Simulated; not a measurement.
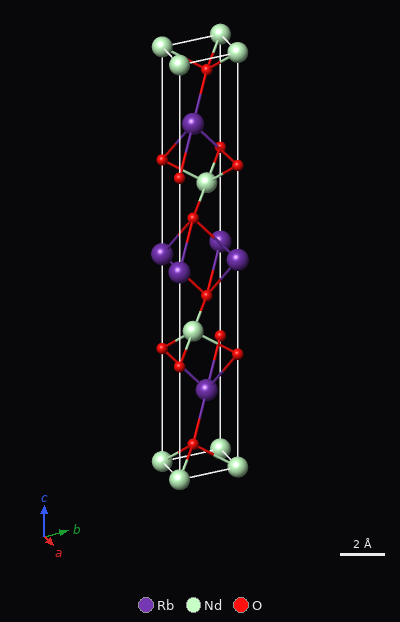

The structure (ball-and-stick view of the cell 3 times as large as that of the calculation, set on its symmetry axes, seen slightly off an axis). An atom can appear more than once, as a periodic image.

**RbNdO$_{2}$: single-point calculation**

The run: single-point calculation of RbNdO$_{2}$ (R-3m, 4 atoms in the cell). Method and program: DFT PBE+U, spin-orbit coupling, plane waves, PAW, Ueff = 6 eV on Nd f.

The run did not end well. It belongs to a series of runs on one base structure; here: spin-orbit coupling, moments along [1, 1, 0].

Input
```yaml
crystal:
  lattice:
    - [1.8180775024, 1.0496675354, 6.5333005217]
    - [-1.8180775024, 1.0496675354, 6.5333005217]
    - [0.0, -2.0993350708, 6.5333005217]
  atoms:
    - { symbol: Rb, position: [0.5, 0.5, 0.5] }
    - { symbol: Nd, position: [0.0, 0.0, 0.0], spin: 3.19, spin_axis: [1.0, 1.0, 0.0] }
    - { symbol: O, position: [0.2725439215, 0.2725439215, 0.2725439215] }
    - { symbol: O, position: [0.7274560785, 0.7274560785, 0.7274560785] }
basis:
  ecutwfc: 420
  ecutrho_ratio: 4
kpoints:
  mp_grid: { grid: [8, 8, 8] }
hamiltonian:
  xc: pbe
  hubbard: { sites: [{ species: Nd, l: f, u_eff: 6.0 }] }
scf:
  occupations: { method: gaussian, width: 0.05 }
  lower_state_search: "off"
  convergence: { dr2_threshold: 1.0e-09 }
output:
  forces: true
  stress: true
  eigenvalues: true
  populations: true
  hubbard: { sites: [{ species: Nd, l: f }] }
magnetization:
  noncollinear: true
  spin_orbit: true
checkpoint:
  read: start.run
  write: ck
  compress: false
  write_wavefunctions: false
  write_every: 100000
```

Launched with:
```bash
dft run input.yaml --threads 4 --pin off --max-ram 9216MiB --backend cpu --events-out ev --progress --plain --runs-dir out
```

What the program printed
```
Warning: output.stress: scf.convergence.dr2_threshold = 1e-9 eV is looser than the 4e-10 eV advised for a printed stress (1e-10 eV for each atom of the cell: 4). What an SCF threshold leaves in a stress goes as its square root, and in the free energy as the threshold itself, and one threshold admits the most on a small cell: of the crystals measured, under no hybrid functional and no lock of the moments, on runs that ended without the residual-converged pass, on stresses that held no estimate of that error, the worst erred by over 100 MPa in a component at 1e-7 eV an atom and by under 5 at 1e-10. Set scf.convergence.dr2_threshold to 4e-10 eV or tighter. The threshold is an SCF's pass mark: one that does not reach it within its budget of iterations ends unconverged, or closes short of it on a stop that the run arms, and scf.convergence.dr2_threshold's page says what that costs each kind of run
Warning: checkpoint.read: spin treatment differs: saved collinear, current noncollinear; the saved charge density seeds this run and the saved magnetisation is carried along the axis that this deck's starting moments share; the saved density holds an absolute magnetisation of 3.1e0 μB; saved orbitals are not carried; the saved PAW projector densities are carried along that axis; the saved DFT+U occupations are carried along that axis
basis.fft_grid_basis auto: the FFT boxes are laid along the combinations [[1, 0, -1], [0, 1, -1], [0, 0, 1]] of the cell's own vectors, 3.636, 3.636 and 6.862 Å long. The dense box has 25×25×48 points. Along the cell's own vectors, as sized, it would have 48×48×48, 3.69 times as many. basis.fft_grid_basis: typed keeps the cell's own vectors: state it where this run's energies or levels are differenced outside the engine with another run's, or held beside a run that keeps those vectors.
Rb: projections on atomic orbitals take those of the free atom [Ar 3d10] 4s2 4p6 5s1, of charge +0.00 (hamiltonian.pseudopotentials.projection_atoms); the dataset's partial waves leave at most 8.4e-9 of an orbital's norm unspanned inside its sphere
Nd: projections on atomic orbitals take those of the free atom [Kr 4d10] 4f4 5s2 5p6 5d0 6s2, of charge +0.00 (hamiltonian.pseudopotentials.projection_atoms); the dataset's partial waves leave at most 1.0e-3 of an orbital's norm unspanned inside its sphere
O: projections on atomic orbitals take those of the free atom [He] 2s2 2p4, of charge +0.00 (hamiltonian.pseudopotentials.projection_atoms); the dataset's partial waves leave at most 1.5e-11 of an orbital's norm unspanned inside its sphere
band count auto-derived: 52, from the close of a first SCF at 44 (N_el = 35.0; filled up to band 35; 44 by the electrons, moments and atoms)
Engine: dft, aarch64-unknown-linux-gnu
Pseudopotentials: kind: paw_fr
Pseudopotential: Rb, paw_fr, valence charge 9, recommended cutoff 420 eV (normal), Rb.paw#standard-fr
Pseudopotential: Nd, paw_fr, valence charge 14, recommended cutoff 420 eV (normal), Nd.paw#standard-fr
Pseudopotential: O, paw_fr, valence charge 6, recommended cutoff 420 eV (normal), O.paw#standard-fr
Functional definition: PBE
  parameter kappa = 0.804
  parameter beta = 0.06672455060314922
  exchange = pbe_x(kappa = kappa, mu = beta*pi^2/3)
  correlation = pbe_c(beta = beta)
Crystal: 4 atoms, lattice volume = 74.808 Å³
Basis set: ecut = 420 eV, 1443 PW (Γ), FFT grids on a1−a3, a2−a3, a3, exchange–correlation on 50×50×96 points (8 copies of the dense FFT grid, shifted against one another)
Bands: 44, of which v1, the nominal top of the filled ones, is band 35 counted from 1 (34 counted from 0)
Symmetry: 2 space group operations
Magnetic group: BNS 2.4 (UNI 4), of the structure as read, at distance tolerance 4.2e-5 Å
k-points: 260 of 512
Projection manifold: j_resolved (fully-relativistic pseudo-atomic orbitals)
Non-local potential: Rb, projectors of the file, l = 0: 3, l = 1: 4, l = 2: 4
Non-local potential: Nd, projectors of the file, l = 0: 3, l = 1: 4, l = 2: 4, l = 3: 6
Non-local potential: O, projectors of the file, l = 0: 2, l = 1: 4, l = 2: 2
PAW form: soft (Blöchl's): semilocal exchange-correlation on the pseudo side does not see the compensation charge
PAW one-centre angular grid: Rb, 110 points (default); XC on 64 Gauss nodes
PAW one-centre angular grid: Nd, 590 points (default); XC on 64 Gauss nodes
PAW one-centre angular grid: O, 110 points (default); XC on 64 Gauss nodes
Initial density: read from a saved state, or passed on in memory by an earlier SCF of this step, an earlier step, the calling program or the single point that the run made first
Starting moments: Σ|m| = 3.19 μB on 1 of 4 sites; this step starts from the density that it was given
Initial wavefunctions: pseudopotential atomic-orbital guess
Functional: x = pbe(κ = 0.804, μ = 0.2195149727645171), c = pbe(β = 0.06672455060314922)
iter 1 solved again at ethr=1.27e-6 eV; its pass at ethr=3.10e-3 eV (dr2=4.43e-4 eV) is discarded
SCF iter   1: F=—  HF=-11745.209686 eV  |F-HF|=—  |Δ(HF+E_count)|=         —  Δρ=1.42e-3  dr2=3.34e-4  dr2_m=1.71e-4  ethr=1.27e-6  |M|=3.00e0 ∫|m|=3.13e0 μB  |m|>n=0.0e0 m-floor=0.0e0 τ_xc=3.5e-16 mc-row=0.0e0  β_m=0.30  ⟨swp⟩=3.7  Hψ=105365  notcnv=0
preconditioner: auto → Resta (q_TF=auto, 2.404 Å⁻¹)  ε∞=4.7  [insulator: Δε(μ)=3.217 eV  Ē_g=12.470 eV  σ=0.050 eV  W_gap=1.00  n_scr=22 (ndim 8)  ℏωp=23.9 eV  f_vac=0.025  D(μ)=0.00/eV (n_scr^D=0)  ε∞_Penn≈4.7]
spin=Noncollinear: Resta preconditioning applied to the charge; magnetization (m_x, m_y, m_z) channels mix plain (no charge-response kernel on spin).
SCF iter   2: F=—  HF=-11745.219182 eV  |F-HF|=—  |Δ(HF+E_count)|=   9.50e-3  Δρ=9.74e-4  dr2=1.16e-4  dr2_m=1.83e-4  ethr=9.53e-7  |M|=2.99e0 ∫|m|=3.12e0 μB  |m|>n=0.0e0 m-floor=0.0e0 τ_xc=3.8e-4 mc-row=0.0e0  β_m=0.26  ⟨swp⟩=3.3  Hψ=25471  notcnv=0  defer=2
SCF iter   3: F=—  HF=-11745.248295 eV  |F-HF|=—  |Δ(HF+E_count)|=   2.91e-2  Δρ=6.56e-4  dr2=2.30e-4  dr2_m=1.66e-4  ethr=3.31e-7  |M|=2.99e0 ∫|m|=3.12e0 μB  |m|>n=0.0e0 m-floor=0.0e0 τ_xc=2.1e-3 mc-row=0.0e0  β_m=0.14  ⟨swp⟩=5.6  Hψ=31160  notcnv=0  defer=1
SCF iter   4: F=—  HF=-11745.267551 eV  |F-HF|=—  |Δ(HF+E_count)|=   1.93e-2  Δρ=7.34e-4  dr2=1.98e-5  dr2_m=2.24e-4  ethr=3.31e-7  |M|=2.98e0 ∫|m|=3.11e0 μB  |m|>n=0.0e0 m-floor=0.0e0 τ_xc=3.8e-3 mc-row=0.0e0  β_m=0.26  ⟨swp⟩=6.2  Hψ=29135  notcnv=0  defer=1
SCF iter   5: F=—  HF=-11745.298457 eV  |F-HF|=—  |Δ(HF+E_count)|=   3.09e-2  Δρ=1.31e-3  dr2=3.97e-5  dr2_m=6.05e-4  ethr=5.66e-8  |M|=2.94e0 ∫|m|=3.08e0 μB  |m|>n=0.0e0 m-floor=0.0e0 τ_xc=7.8e-3 mc-row=0.0e0  β_m=0.79  ⟨swp⟩=6.9  Hψ=44232  notcnv=0  defer=3
SCF iter   6: F=—  HF=-11745.311886 eV  |F-HF|=—  |Δ(HF+E_count)|=   1.34e-2  Δρ=2.39e-3  dr2=3.78e-5  dr2_m=1.98e-3  ethr=5.66e-8  |M|=2.90e0 ∫|m|=3.03e0 μB  |m|>n=0.0e0 m-floor=0.0e0 τ_xc=1.2e-2 mc-row=0.0e0  β_m=0.90  ⟨swp⟩=7.0  Hψ=46757  notcnv=0  defer=15
SCF iter   7: F=—  HF=-11745.312274 eV  |F-HF|=—  |Δ(HF+E_count)|=   3.89e-4  Δρ=2.76e-3  dr2=8.30e-5  dr2_m=2.63e-3  ethr=5.66e-8  |M|=2.89e0 ∫|m|=3.02e0 μB  |m|>n=0.0e0 m-floor=0.0e0 τ_xc=1.3e-2 mc-row=0.0e0  β_m=0.95  ⟨swp⟩=5.2  Hψ=28452  notcnv=0  defer=57
SCF iter   8: F=—  HF=-11745.313396 eV  |F-HF|=—  |Δ(HF+E_count)|=   1.12e-3  Δρ=2.19e-3  dr2=5.18e-5  dr2_m=1.65e-3  ethr=5.66e-8  |M|=2.89e0 ∫|m|=3.02e0 μB  |m|>n=0.0e0 m-floor=0.0e0 τ_xc=1.3e-2 mc-row=0.0e0  β_m=0.90  ⟨swp⟩=3.0  Hψ=21217  notcnv=0  defer=57
SCF iter   9: F=—  HF=-11745.315660 eV  |F-HF|=—  |Δ(HF+E_count)|=   2.26e-3  Δρ=7.97e-4  dr2=2.71e-6  dr2_m=2.20e-4  ethr=5.66e-8  |M|=2.87e0 ∫|m|=3.01e0 μB  |m|>n=0.0e0 m-floor=0.0e0 τ_xc=1.3e-2 mc-row=0.0e0  β_m=0.99  ⟨swp⟩=5.7  Hψ=31405  notcnv=0  defer=62
SCF iter  10: F=—  HF=-11745.316120 eV  |F-HF|=—  |Δ(HF+E_count)|=   4.60e-4  Δρ=4.81e-4  dr2=7.78e-6  dr2_m=8.10e-5  ethr=7.73e-9  |M|=2.87e0 ∫|m|=3.01e0 μB  |m|>n=0.0e0 m-floor=0.0e0 τ_xc=1.3e-2 mc-row=0.0e0  β_m=0.99  ⟨swp⟩=4.9  Hψ=28691  notcnv=0  defer=113
SCF iter  11: F=—  HF=-11745.316299 eV  |F-HF|=—  |Δ(HF+E_count)|=   1.79e-4  Δρ=1.71e-4  dr2=1.83e-5  dr2_m=1.06e-5  ethr=7.73e-9  |M|=2.87e0 ∫|m|=3.01e0 μB  |m|>n=0.0e0 m-floor=0.0e0 τ_xc=1.3e-2 mc-row=0.0e0  β_m=1.00  ⟨swp⟩=4.0  Hψ=26083  notcnv=0  defer=137
SCF iter  12: F=—  HF=-11745.316383 eV  |F-HF|=—  |Δ(HF+E_count)|=   8.44e-5  Δρ=3.20e-4  dr2=5.96e-5  dr2_m=2.64e-5  ethr=7.73e-9  |M|=2.87e0 ∫|m|=3.01e0 μB  |m|>n=0.0e0 m-floor=0.0e0 τ_xc=1.4e-2 mc-row=0.0e0  β_m=0.81  ⟨swp⟩=5.1  Hψ=28363  notcnv=0  defer=137
SCF iter  13: F=—  HF=-11745.316437 eV  |F-HF|=—  |Δ(HF+E_count)|=   5.40e-5  Δρ=1.35e-4  dr2=4.83e-6  dr2_m=6.28e-6  ethr=7.73e-9  |M|=2.87e0 ∫|m|=3.01e0 μB  |m|>n=0.0e0 m-floor=0.0e0 τ_xc=1.4e-2 mc-row=0.0e0  β_m=0.90  ⟨swp⟩=3.9  Hψ=23888  notcnv=0  defer=139
SCF iter  14: F=—  HF=-11745.316468 eV  |F-HF|=—  |Δ(HF+E_count)|=   3.07e-5  Δρ=3.23e-5  dr2=5.08e-7  dr2_m=1.14e-7  ethr=7.73e-9  |M|=2.87e0 ∫|m|=3.01e0 μB  |m|>n=0.0e0 m-floor=0.0e0 τ_xc=1.4e-2 mc-row=0.0e0  β_m=0.95  ⟨swp⟩=3.9  Hψ=22445  notcnv=0  defer=139
SCF iter  15: F=—  HF=-11745.316479 eV  |F-HF|=—  |Δ(HF+E_count)|=   1.14e-5  Δρ=9.34e-6  dr2=2.20e-8  dr2_m=2.14e-8  ethr=1.45e-9  |M|=2.87e0 ∫|m|=3.01e0 μB  |m|>n=0.0e0 m-floor=0.0e0 τ_xc=1.4e-2 mc-row=0.0e0  β_m=0.98  ⟨swp⟩=4.5  Hψ=23993  notcnv=0  defer=139
SCF iter  16: F=—  HF=-11745.316482 eV  |F-HF|=—  |Δ(HF+E_count)|=   2.43e-6  Δρ=7.39e-6  dr2=7.34e-9  dr2_m=1.52e-8  ethr=6.28e-11  |M|=2.87e0 ∫|m|=3.01e0 μB  |m|>n=0.0e0 m-floor=0.0e0 τ_xc=1.4e-2 mc-row=0.0e0  β_m=0.99  ⟨swp⟩=4.7  Hψ=23832  notcnv=0  defer=139
SCF iter  17: F=—  HF=-11745.316488 eV  |F-HF|=—  |Δ(HF+E_count)|=   6.27e-6  Δρ=6.62e-6  dr2=1.16e-8  dr2_m=1.22e-8  ethr=2.10e-11  |M|=2.87e0 ∫|m|=3.01e0 μB  |m|>n=0.0e0 m-floor=0.0e0 τ_xc=1.4e-2 mc-row=0.0e0  β_m=0.99  ⟨swp⟩=6.2  Hψ=33541  notcnv=0  defer=139
SCF iter  18: F=—  HF=-11745.316491 eV  |F-HF|=—  |Δ(HF+E_count)|=   2.93e-6  Δρ=5.36e-6  dr2=4.22e-9  dr2_m=1.08e-8  ethr=2.10e-11  |M|=2.87e0 ∫|m|=3.01e0 μB  |m|>n=0.0e0 m-floor=0.0e0 τ_xc=1.4e-2 mc-row=0.0e0  β_m=1.00  ⟨swp⟩=5.6  Hψ=31286  notcnv=0  defer=139
SCF iter  19: F=—  HF=-11745.316316 eV  |F-HF|=—  |Δ(HF+E_count)|=         —  Δρ=9.67e-5  dr2=7.22e-9  dr2_m=1.86e-6  ethr=1.21e-11  |M|=2.87e0 ∫|m|=3.01e0 μB  |m|>n=0.0e0 m-floor=0.0e0 τ_xc=1.4e-2 mc-row=0.0e0  β_m=0.06  ⟨swp⟩=9.3  Hψ=60230  notcnv=0  defer=141
SCF iter  20: F=—  HF=-11745.316338 eV  |F-HF|=—  |Δ(HF+E_count)|=   2.15e-5  Δρ=9.06e-5  dr2=6.51e-9  dr2_m=1.63e-6  ethr=1.21e-11  |M|=2.87e0 ∫|m|=3.01e0 μB  |m|>n=0.0e0 m-floor=0.0e0 τ_xc=1.4e-2 mc-row=0.0e0  β_m=1.00  ⟨swp⟩=6.8  Hψ=40665  notcnv=0  defer=512
```

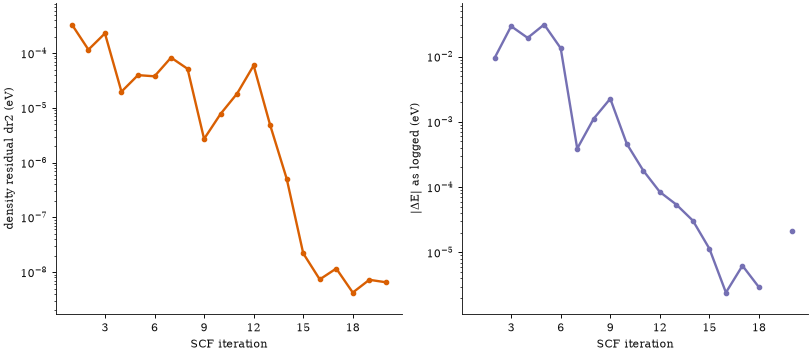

Convergence of the self-consistent field: density residual dr2 and size of the energy change against the SCF iteration. The run ended after 20 iterations.

```
Error: SIGTERM received: cancelled by the caller after 20 completed SCF iterations
```

Outcome

| quantity | value |
| --- | --- |
| outcome | stopped at the time limit |
| space group (tolerance 0.01 Å) | R-3m (166) |
| hardware | 4 threads of Arm Neoverse V1, 24 GiB of memory available, shared host |
| wall time | 3.9 min (CPU time 15 min) |
| peak memory | 2.5 GiB |

Diagnosis

The run was cut off by its time limit, so the output is incomplete. Warnings of the run: the SCF threshold is looser than advised for the printed stress.
